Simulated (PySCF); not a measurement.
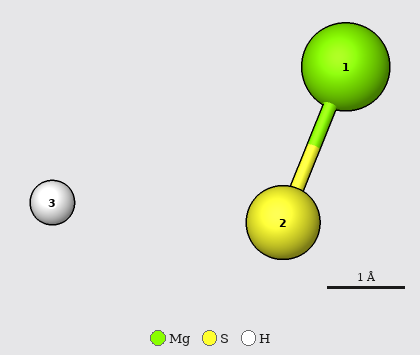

*The input geometry (ball-and-stick view, seen at a tilt; atoms are numbered from 1 in the order of the input). Sticks mark near contacts.*

# Run report: MgHS, single-point calculation

MgHS, multiplicity 2, computed with B3LYP/STO-3G, UKS (PySCF 2.14.0).

A bond length was changed on purpose from its optimised value.

## Input file (run.py)
```python
from pyscf import gto, dft

mol = gto.M(
    atom='''
Mg     1.394541    -2.975743     0.428456
S     -0.652159    -2.827743    -0.665044
H     -0.696400     0.920100    -0.276400
''',
    verbose=3,
    max_memory=1860,
    basis='sto-3g',
    spin=1,
)

mf = dft.UKS(mol, xc='b3lyp')
mf.conv_tol = 1e-10
mf.grids.level = 5
mf.kernel()
if not mf.converged:
    mf = mf.newton().run(mf.mo_coeff, mf.mo_occ)

energy = mf.e_tot
print('Final energy', energy)
```

Launch command:
```bash
OMP_NUM_THREADS=1 python run.py
```

## The program's output
```
WARN: HOMO -0.206811119995159 >= LUMO -0.206811119995159

WARN: HOMO 0.102722083866668 >= LUMO 0.102810341499066

converged SCF energy = -591.688034793495  <S^2> = 0.75018955  2S+1 = 2.0001895
Final energy -591.6880347934946
```

## Results in brief

- outcome: converged
- total energy: −591.688035 hartree
- basis functions: 19
- ⟨S²⟩: 0.750
- dipole moment: 6.85 D
- hardware: 1 thread of Arm Neoverse V1, 24 GiB of memory available, shared host
- wall time: 5.7 s
- peak memory: 0.19 GiB
